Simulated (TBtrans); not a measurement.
# Conductance against thickness: layers of Ag in Pt(100), on the host's sites

Runs of layers of Ag in Pt(100), on the host's sites, by PBE in SIESTA and TBtrans, SZP basis; each point is a run of its own. The atoms stand where they were built, without relaxation. Spin–orbit coupling is left out. Both spins are treated alike.

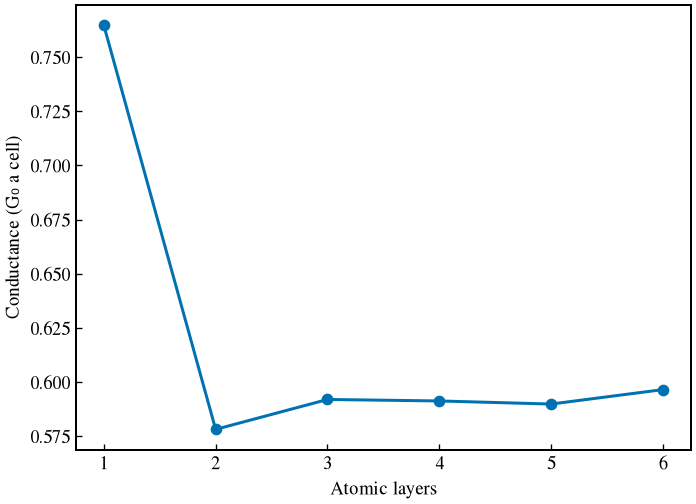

With one layer the conductance is 0.765 G₀ a cell, with six it is 0.597. It rises and falls from point to point rather than steadily; interference in the film and the limited mesh of k-points can both do that. In the plane the film is squeezed or stretched to the host's lattice.

Values given without a source come from calculations.

Measured cost of this study's runs, whether or not they are used above (TBtrans, transmission, PBE, k-mesh 10×10×2, basis SZP, transverse mesh 18×18), all on 4 MPI ranks of Intel Xeon Platinum 8559C (Emerald Rapids), shared host:

| formula | atoms | wall time |
| --- | --- | --- |
| AgPt13 | 14 | 43 s |
| AgPt6 | 14 | 39 s |
| Ag3Pt13 | 16 | 36 s |
| AgPt3 | 16 | 45 s |
| Ag5Pt13 | 18 | 45 s |
| AgPt2 | 18 | 44 s |

Each time is that of one step. Some steps read the files of earlier runs, which need not all be listed here.
